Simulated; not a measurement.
# GaH$_{10}$NOSi$_{2}$Sn: what the fields show

Input

```
crystal:
  periodic: [false, false, false]
  atoms:
    - {symbol: N, position_ang: [0.403719, -1.845411, 1.202015]}
    - {symbol: Sn, position_ang: [1.347726, -0.271642, 0.284443]}
    - {symbol: Ga, position_ang: [2.213993, -1.141257, -2.027589]}
    - {symbol: Si, position_ang: [-0.507598, 1.520623, 0.189148]}
    - {symbol: O, position_ang: [-0.702587, 2.331643, 1.625607]}
    - {symbol: Si, position_ang: [-2.512911, 0.417569, -0.282005]}
    - {symbol: H, position_ang: [0.111341, -1.630643, 2.147752]}
    - {symbol: H, position_ang: [0.978129, -2.677781, 1.250520]}
    - {symbol: H, position_ang: [2.658127, 0.320136, 1.252552]}
    - {symbol: H, position_ang: [2.844266, -0.143479, -3.067750]}
    - {symbol: H, position_ang: [2.097059, -2.663754, -2.405981]}
    - {symbol: H, position_ang: [-0.177295, 2.474294, -0.915050]}
    - {symbol: H, position_ang: [0.054005, 2.815552, 1.960809]}
    - {symbol: H, position_ang: [-3.631654, 1.371366, -0.516482]}
    - {symbol: H, position_ang: [-2.297166, -0.376447, -1.523696]}
    - {symbol: H, position_ang: [-2.879153, -0.500769, 0.825699]}
basis:
  gaussian: {orbitals: def2-TZVPP}
hamiltonian: {xc: pbe0, dispersion: d4}
output: {orbitals: {seedname: orbitals}}
```

Run with:

```sh
dft run in.yaml --threads 2 --pin off --events-out ev --progress --plain --max-ram 20480MiB --backend cuda --devices 0, --max-vram 18GiB
```

Geometry: PBE0-D4/def2-TZVP; core potentials replace the inner electrons of Sn.

Computed with RKS PBE0-D4/def2-TZVPP.

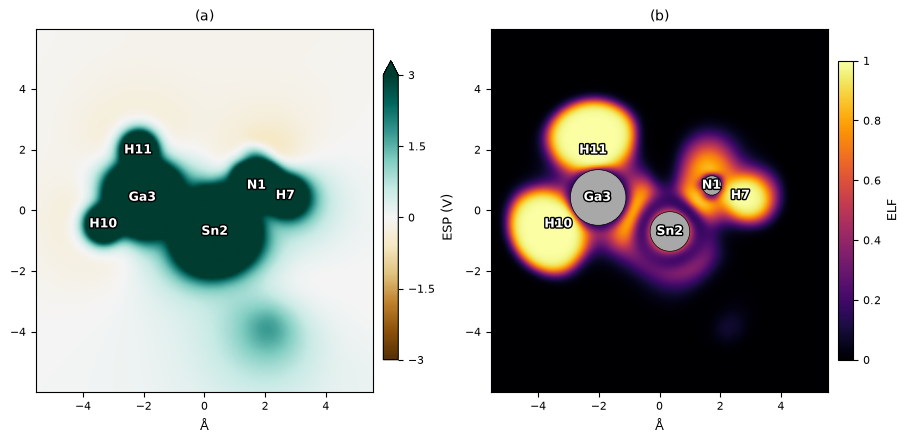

Figure 1. (a) electrostatic potential; (b) electron localisation function on the plane of atoms N1, Sn2 and Ga3. Grey discs cover the atomic cores in the ELF map.

Describe what can be read from this map.

Answer. Atoms in the plane: N, Sn, Ga and H. Sn–N (2.05 Å): the ELF peaks at about 0.85 in the valence shell of N, 0.7 Å from its nucleus, and drops to about 0.15 between the two atoms. Ga–Sn (2.62 Å): the ELF peaks at about 0.80 between the atoms; localised, covalent bonding. N–H (1.01 Å): the ELF climbs to about 1 towards the hydrogen, as it does in any bond to H: a covalent bond by its length. In this plane, outside the dense part of the molecule, the potential is most negative (−0.5 V) near H8, which lies off the plane.

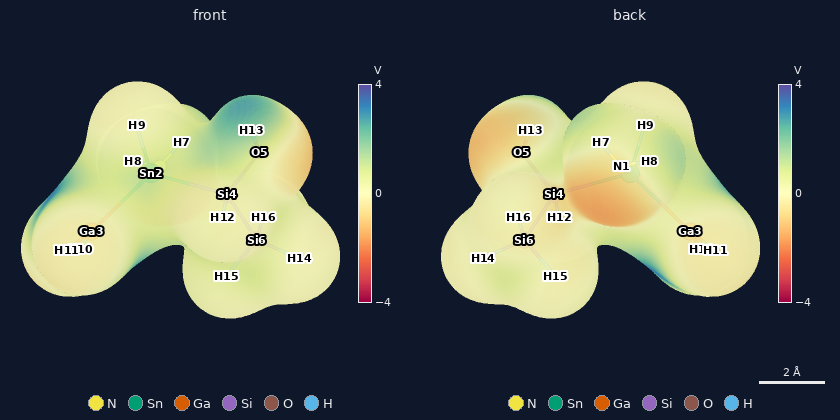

Figure 2. The molecular electrostatic potential painted on the density surface at 0.002 e/bohr³, seen from the front and from behind; the colour scale runs from red (negative) to blue (positive).

Where is the surface potential most negative and most positive?

Answer. The most negative region (about −1.7 V) lies over N1, the most positive (about +3.0 V) over Ga3. N1 is a likely acceptor of a hydrogen bond.

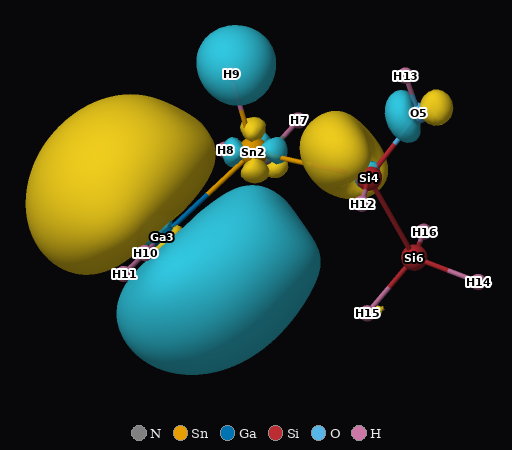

Figure 3. The LUMO at ±0.05 Å⁻³ᐟ² (yellow and cyan are the two phases), seen at a tilt.

What is the character of this orbital?

Answer. Its weight (Hirshfeld) is mainly on Ga3 (about 70 %) and Sn2 (about 15 %). Its energy is −2.23 eV.

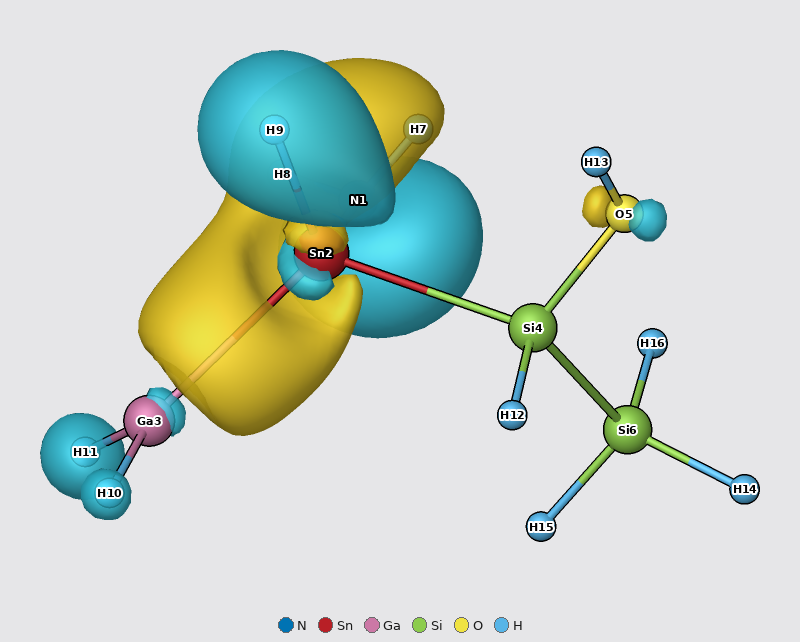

Figure 4. The HOMO−1 at ±0.1 Å⁻³ᐟ² (yellow and cyan are the two phases), seen across its widest extent.

Describe this orbital and give its energy.

Answer. It lies mainly on N1 (about 50 %), Sn2 (about 20 %), H9 (about 10 %) and Ga3 (about 10 %). Its energy is −7.03 eV.

Run time: the PBE0-D4/def2-TZVPP single point behind this (16 atoms in its input) needed 2.4 s (wall time) on one NVIDIA H100 GPU, with 2 threads of AMD EPYC 7R13. The host and GPU were shared, so the time is rough. The program was a development build.
